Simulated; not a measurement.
**Geometry relaxation, with input and output: CH$_{5}$B**

The run: geometry relaxation of CH$_{5}$B. Method and program: RKS PBE0-D4/def2-SVP.

The input holds or restrains some coordinates. It belongs to a series of runs on one base structure; here: pulled along the bonds that form and break, towards end A. Figures and captions count atoms from 1; the log counts them from 0 in places.

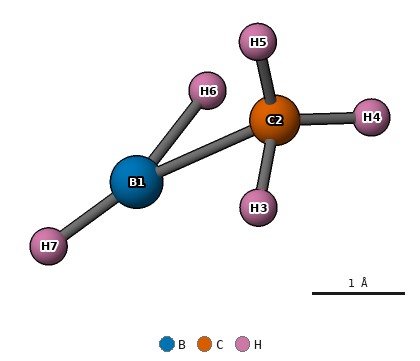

*The input geometry (ball-and-stick view, seen at a tilt; atoms are numbered from 1 in the order of the input).*

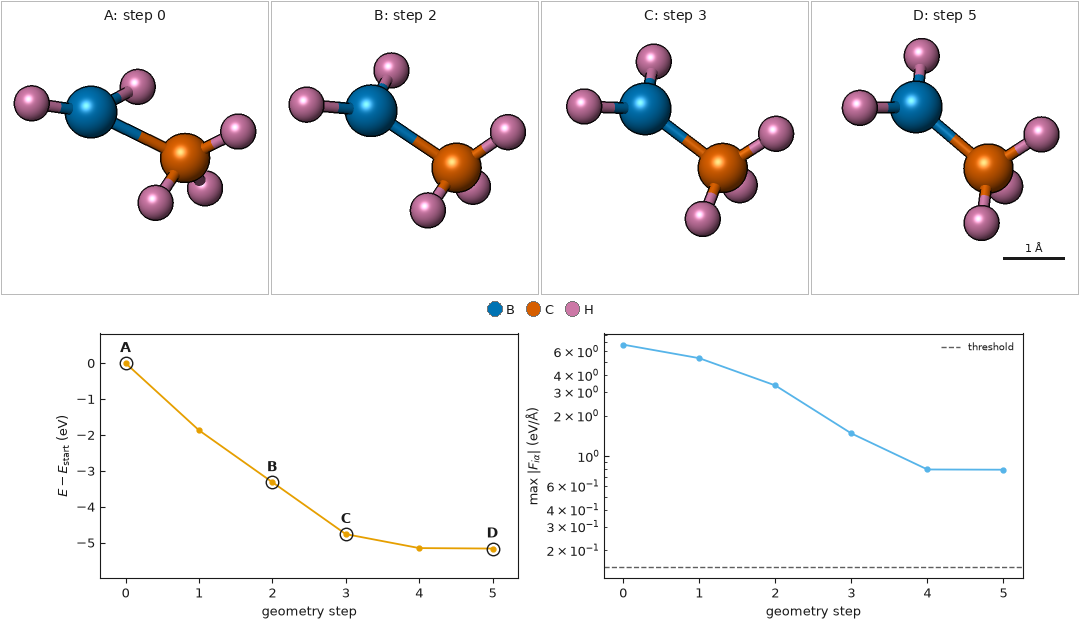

*Frames of the restrained relaxation (ball-and-stick view, seen at a tilt) above the curves, on which the letters mark them (the first geometry is step 0 here and step 1 in the log).*

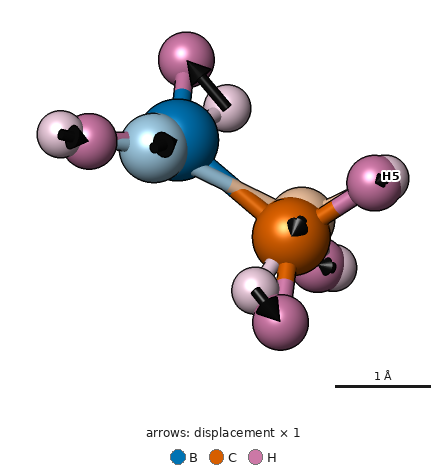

*Start (faint) and end (solid) with the displacements as black arrows, at true length (ball-and-stick view, seen at a tilt). The two geometries are laid on each other by the best rigid fit.*

The largest move after the best rigid fit is that of H6, 0.67 Å. Largest moves by element: H 0.67 Å, B 0.40 Å, C 0.29 Å. Among the contacts that change: B1–C2 1.800 → 1.572 Å, B1–H6 1.390 → 1.194 Å, B1–H7 1.190 → 1.212 Å, C2–H3 1.110 → 1.105 Å. Among the angles that change: C2–B1–H6 55.6° → 114.0°, B1–C2–H3 74.9° → 117.1°, C2–B1–H7 156.1° → 124.8°. Over 5 geometry steps the energy falls by 5.161 eV. Largest force component: 6.7 eV/Å at the start, 0.79 eV/Å at the end. (Atoms are counted from 1 in the order of the input.)

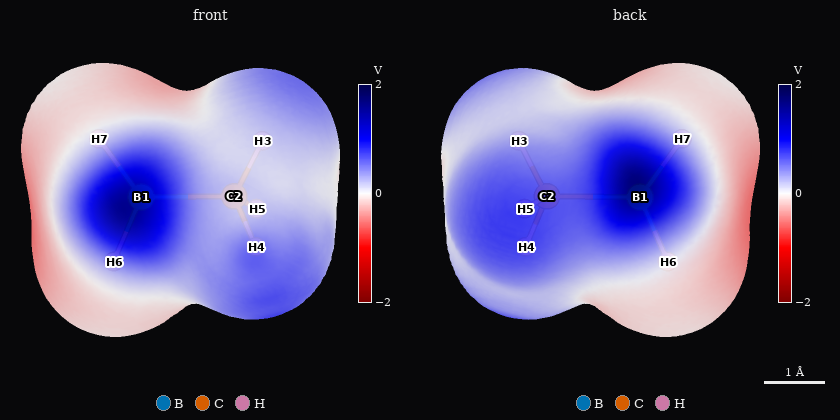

*The molecular electrostatic potential painted on the density surface at 0.002 e/bohr³, seen face on and from behind; red is negative and blue positive.*

A positive charge is drawn to the negative regions and a negative charge to the positive ones.

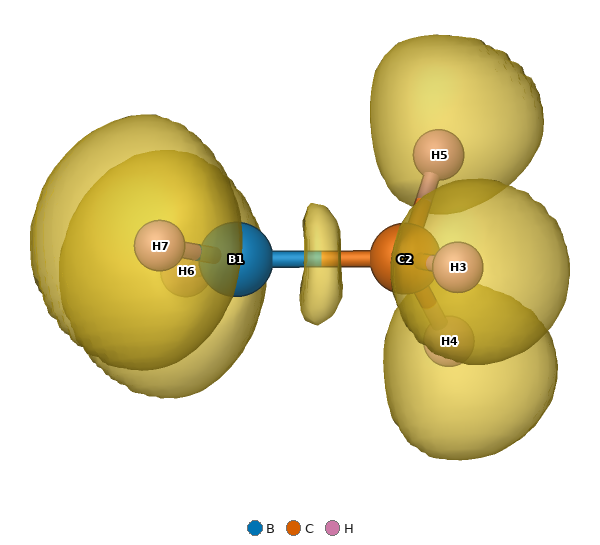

*Isosurface of the ELF at 0.9 (yellow), seen from the side. Core shells and regions of very low density are left out.*

The ELF exceeds this value in one region between bonded B–C atoms (shared pairs) and five regions around hydrogen nuclei. Values along some short contacts: C–B (1.57 Å): the ELF peaks at about 1 between the atoms, which marks a shared electron pair.

The input and output of the run follow.

Input file:
```yaml
crystal:
  periodic: [false, false, false]
  atoms:
    - { symbol: B, position_ang: [0.0, 0.0, 0.0] }
    - { symbol: C, position_ang: [1.0599, 0.0, 1.4549] }
    - { symbol: H, position_ang: [0.0603, -0.3092, 1.8254] }
    - { symbol: H, position_ang: [1.8275, -0.7111, 1.8254] }
    - { symbol: H, position_ang: [1.2919, 1.0203, 1.8254] }
    - { symbol: H, position_ang: [1.3894, 0.0, -0.0408] }
    - { symbol: H, position_ang: [-1.0305, 0.0, -0.595] }
basis:
  gaussian: { orbitals: def2-SVP }
hamiltonian:
  xc: pbe0
  dispersion: d4
relax:
  f_tol: 0.15
  max_steps: 25
  restrain:
    - { distance: [1, 5], at: 2.31, k: 30.0 }
    - { distance: [0, 1], at: 1.6, k: 30.0 }
    - { distance: [0, 5], at: 1.19, k: 30.0 }
output:
  orbitals: {}
```

Launch command:
```bash
dft run input.yaml --threads 1 --pin off --max-ram 2048MiB --backend cpu --events-out ev --progress --plain --runs-dir out
```

The program's output:
```
The last accepted step is kept in [file] (removed where the run ends without a failure and the disk answers)
Engine: dft, aarch64-unknown-linux-gnu
Functional definition: PBE0
  parameter a = 0.25
  parameter kappa = 0.804
  parameter beta = 0.06672455060314922
  exchange = (1 - a)*pbe_x(kappa = kappa, mu = beta*pi^2/3) + a*exact_x
  correlation = pbe_c(beta = beta)
608 factors; integrals over basis functions are off by at most 3.1e-4 eV
mean field evaluation 1: about -1781.2801 eV, gradient 3.9e1 eV
mean field evaluation 2: about -1778.4271 eV, gradient 4.9e1 eV
mean field evaluation 4: about -1785.1722 eV, gradient 2.0e0 eV
mean field evaluation 8: about -1785.1820 eV, gradient 9.5e-2 eV
mean field evaluation 16: about -1785.1822 eV, gradient 2.0e-5 eV
mean field -1785.18223396 eV, -65.6042370582 hartree, gradient 1.9e-5 eV, S^2 0.000000; 0 other end points of the search recorded, 0 dependent functions left out
the calculation of the forces begins
reference -1785.18225625 eV, -65.6042378773 hartree; 8, 8 occupied and 45, 45 virtual orbitals, 608 factors
relax step   1: F+E_penalty+E_count = -1785.23367693 eV  Δ(F+E_penalty+E_count) = +0.000e0 eV  max|allowed force component| = 6.744e0 eV/Å  E_restraint = 10.28963254 eV  max|allowed force component, restraints' pulls added| = 2.612e1 eV/Å  Δτ_max = 0.0000 Å  (26 SCF iters, accepted)
  distance C 1 - H 5 = 1.5316 Å
  distance B 0 - C 1 = 1.8000 Å
  distance B 0 - H 5 = 1.3900 Å
these checks for a lower state are left out or cut short: starts, cluster_reference, orbital_swaps, neighbouring_geometries, increment
608 factors; integrals over basis functions are off by at most 3.4e-4 eV
mean field -1787.05251064 eV, -65.6729684585 hartree, gradient 1.8e-5 eV, S^2 0.000000; 0 other end points of the search recorded, 0 dependent functions left out
the calculation of the forces begins
reference -1787.05253296 eV, -65.6729692784 hartree; 8, 8 occupied and 45, 45 virtual orbitals, 608 factors
relax step   2: F+E_penalty+E_count = -1787.10266252 eV  Δ(F+E_penalty+E_count) = -1.869e0 eV  max|allowed force component| = 5.349e0 eV/Å  E_restraint = 3.95225908 eV  max|allowed force component, restraints' pulls added| = 1.612e1 eV/Å  Δτ_max = 0.1949 Å  (28 SCF iters, accepted)
  distance C 1 - H 5 = 1.8380 Å
  distance B 0 - C 1 = 1.7698 Å
  distance B 0 - H 5 = 1.2990 Å
these checks for a lower state are left out or cut short: starts, cluster_reference, orbital_swaps, neighbouring_geometries, increment
608 factors; integrals over basis functions are off by at most 4.1e-4 eV
mean field -1788.49850018 eV, -65.7261075939 hartree, gradient 7.6e-6 eV, S^2 0.000000; 0 other end points of the search recorded, 0 dependent functions left out
the calculation of the forces begins
reference -1788.49852225 eV, -65.7261084048 hartree; 8, 8 occupied and 45, 45 virtual orbitals, 608 factors
relax step   3: F+E_penalty+E_count = -1788.54867923 eV  Δ(F+E_penalty+E_count) = -1.446e0 eV  max|allowed force component| = 3.356e0 eV/Å  E_restraint = 0.89043525 eV  max|allowed force component, restraints' pulls added| = 7.154e0 eV/Å  Δτ_max = 0.1949 Å  (26 SCF iters, accepted)
  distance C 1 - H 5 = 2.1012 Å
  distance B 0 - C 1 = 1.7104 Å
  distance B 0 - H 5 = 1.2496 Å
these checks for a lower state are left out or cut short: starts, cluster_reference, orbital_swaps, neighbouring_geometries, increment
608 factors; integrals over basis functions are off by at most 4.2e-4 eV
mean field evaluation 32: about -1789.7610 eV, gradient 6.9e0 eV
mean field -1789.94296389 eV, -65.7791906562 hartree, gradient 2.7e-5 eV, S^2 0.000000; 0 other end points of the search recorded, 0 dependent functions left out
the calculation of the forces begins
reference -1789.94298633 eV, -65.7791914808 hartree; 8, 8 occupied and 45, 45 virtual orbitals, 608 factors
relax step   4: F+E_penalty+E_count = -1789.99305052 eV  Δ(F+E_penalty+E_count) = -1.444e0 eV  max|allowed force component| = 1.477e0 eV/Å  E_restraint = 0.04170616 eV  max|allowed force component, restraints' pulls added| = 2.137e0 eV/Å  Δτ_max = 0.1950 Å  (24 SCF iters, accepted)
  distance C 1 - H 5 = 2.2757 Å
  distance B 0 - C 1 = 1.6146 Å
  distance B 0 - H 5 = 1.2273 Å
these checks for a lower state are left out or cut short: starts, cluster_reference, orbital_swaps, neighbouring_geometries, increment
608 factors; integrals over basis functions are off by at most 4.1e-4 eV
mean field -1790.33129142 eV, -65.7934614296 hartree, gradient 7.7e-6 eV, S^2 0.000000; 0 other end points of the search recorded, 0 dependent functions left out
the calculation of the forces begins
reference -1790.33131398 eV, -65.7934622586 hartree; 8, 8 occupied and 45, 45 virtual orbitals, 608 factors
relax step   5: F+E_penalty+E_count = -1790.38139394 eV  Δ(F+E_penalty+E_count) = -3.883e-1 eV  max|allowed force component| = 7.967e-1 eV/Å  E_restraint = 0.02107617 eV  max|allowed force component, restraints' pulls added| = 5.301e-1 eV/Å  Δτ_max = 0.1663 Å  (25 SCF iters, accepted)
  distance C 1 - H 5 = 2.3302 Å
  distance B 0 - C 1 = 1.5713 Å
  distance B 0 - H 5 = 1.2032 Å
these checks for a lower state are left out or cut short: starts, cluster_reference, orbital_swaps, neighbouring_geometries, increment
608 factors; integrals over basis functions are off by at most 4.0e-4 eV
mean field -1790.34444373 eV, -65.7939447681 hartree, gradient 2.4e-5 eV, S^2 0.000000; 0 other end points of the search recorded, 0 dependent functions left out
the calculation of the forces begins
reference -1790.34446627 eV, -65.7939455965 hartree; 8, 8 occupied and 45, 45 virtual orbitals, 608 factors
relax step   6: F+E_penalty+E_count = -1790.39453833 eV  Δ(F+E_penalty+E_count) = -1.314e-2 eV  max|allowed force component| = 7.937e-1 eV/Å  E_restraint = 0.01694942 eV  max|allowed force component, restraints' pulls added| = 1.356e-1 eV/Å  Δτ_max = 0.0223 Å  (22 SCF iters, accepted)
  distance C 1 - H 5 = 2.3283 Å
  distance B 0 - C 1 = 1.5721 Å
  distance B 0 - H 5 = 1.1939 Å
608 factors; integrals over basis functions are off by at most 4.0e-4 eV
mean field -1790.34444373 eV, -65.7939447681 hartree, gradient 2.4e-5 eV, S^2 0.000000; 1 other end points of the search recorded, 0 dependent functions left out
the calculation of the forces begins
reference -1790.34446627 eV, -65.7939455965 hartree; 8, 8 occupied and 45, 45 virtual orbitals, 608 factors
Total energy: -1790.39456087 eV, -65.7957865390 hartree
Atom 0 at     0.401630    -0.005092     0.033535 Å, force     0.084829    -0.006591     0.793691 eV/Å
Atom 1 at     0.788453    -0.038565     1.556904 Å, force    -0.450201    -0.137358    -0.143711 eV/Å
Atom 2 at    -0.014454    -0.281222     2.275530 Å, force     0.120413     0.057804    -0.127192 eV/Å
Atom 3 at     1.652842    -0.702322     1.724458 Å, force     0.005604     0.005405     0.020184 eV/Å
Atom 4 at     1.165033     0.974518     1.799780 Å, force     0.005827     0.038589    -0.021436 eV/Å
Atom 5 at     1.338725     0.062773    -0.703153 Å, force     0.153577     0.039790    -0.550835 eV/Å
Atom 6 at    -0.733730    -0.010091    -0.391754 Å, force     0.079950     0.002361     0.029299 eV/Å
Dipole moment:     0.050444     0.015313     0.131763 e Å
```

Trajectory as extended XYZ (Å, eV, eV/Å), 6 frames, from step=1 to step=6:
```
7
Properties=species:S:1:pos:R:3:forces:R:3 step=1 energy=-1785.23368
B     0.0000    0.0000    0.0000    6.7436   0.1483  -0.0829
C     1.0599    0.0000    1.4549   -4.1848   0.6302   2.4005
H     0.0603   -0.3092    1.8254    0.7976  -0.0377   2.1082
H     1.8275   -0.7111    1.8254   -0.1035   0.0283  -1.4072
H     1.2919    1.0203    1.8254   -0.4525  -0.3091  -0.0650
H     1.3894    0.0000   -0.0408   -2.5261  -0.5896  -3.4880
H    -1.0305    0.0000   -0.5950   -0.2742   0.1296   0.5344
7
Properties=species:S:1:pos:R:3:forces:R:3 step=2 energy=-1787.10266
B     0.1033    0.0026    0.0262    5.3491   0.2242   0.0786
C     0.9848    0.0039    1.5609   -1.8922  -0.0371  -0.6938
H     0.0378   -0.3178    1.8715   -1.2337  -0.4940   3.3579
H     1.8200   -0.7082    1.8106   -0.7473   0.3995  -1.0829
H     1.2826    1.0254    1.8332   -0.4828   0.0628   0.1565
H     1.3757   -0.0078   -0.2351   -2.0778  -0.2019  -2.9397
H    -1.0057    0.0017   -0.5720    1.0848   0.0465   1.1234
7
Properties=species:S:1:pos:R:3:forces:R:3 step=3 energy=-1788.54868
B     0.2168    0.0071    0.0599    3.0647   0.0899   0.0996
C     0.9135    0.0006    1.6220    0.1445   0.0140  -2.8000
H    -0.0029   -0.3297    1.9552   -1.9468  -0.6068   3.3563
H     1.7951   -0.6966    1.7898   -1.1450   0.5201  -0.6164
H     1.2695    1.0247    1.8344   -0.6245  -0.0600   0.2946
H     1.3664   -0.0076   -0.4298   -1.3439  -0.0070  -1.7368
H    -0.9598    0.0015   -0.5361    1.8511   0.0497   1.4028
7
Properties=species:S:1:pos:R:3:forces:R:3 step=4 energy=-1789.99305
B     0.3368    0.0009    0.0594    1.0705   0.0891   0.1262
C     0.8425   -0.0057    1.5927   -0.8091  -0.4459  -1.4766
H    -0.0482   -0.3369    2.1260    0.1776   0.2387   1.2221
H     1.7271   -0.6730    1.7503   -0.6338   0.1588  -0.2158
H     1.2288    1.0059    1.8383   -0.5113  -0.0866   0.1477
H     1.3561    0.0031   -0.6243   -0.6799   0.0417  -0.6701
H    -0.8446    0.0057   -0.4472    1.3860   0.0042   0.8664
7
Properties=species:S:1:pos:R:3:forces:R:3 step=5 energy=-1790.38139
B     0.4013   -0.0054    0.0341    0.0343   0.0583   0.5890
C     0.7873   -0.0286    1.5571   -0.7967  -0.3672   0.1679
H    -0.0227   -0.2991    2.2859    0.5301   0.2694  -0.4748
H     1.6553   -0.6902    1.7090    0.0249  -0.0334   0.0596
H     1.1692    0.9800    1.8069   -0.0546   0.0556   0.0001
H     1.3513    0.0457   -0.7026   -0.0414   0.0313  -0.4329
H    -0.7433   -0.0024   -0.3951    0.3035  -0.0141   0.0911
7
Properties=species:S:1:pos:R:3:forces:R:3 step=6 energy=-1790.39454
B     0.4016   -0.0051    0.0335    0.0848  -0.0066   0.7937
C     0.7885   -0.0386    1.5569   -0.4502  -0.1374  -0.1437
H    -0.0145   -0.2812    2.2755    0.1204   0.0578  -0.1272
H     1.6528   -0.7023    1.7245    0.0056   0.0054   0.0202
H     1.1650    0.9745    1.7998    0.0058   0.0386  -0.0214
H     1.3387    0.0628   -0.7032    0.1536   0.0398  -0.5508
H    -0.7337   -0.0101   -0.3918    0.0799   0.0024   0.0293
```

Key numbers:

```json
{"quantity": "outcome", "value": "converged under the restraints of the input"}
{"quantity": "total energy", "value": "−1790.3946 eV"}
{"quantity": "mean-field energy", "value": "−1790.3445 eV"}
{"quantity": "largest force (length of the vector) at the end, held atoms and coordinates included", "value": "0.798 eV/Å"}
{"quantity": "hardware", "value": "1 thread of Arm Neoverse V1, 24 GiB of memory available, shared host"}
{"quantity": "wall time", "value": "8.3 s"}
{"quantity": "peak memory", "value": "0.11 GiB"}
```
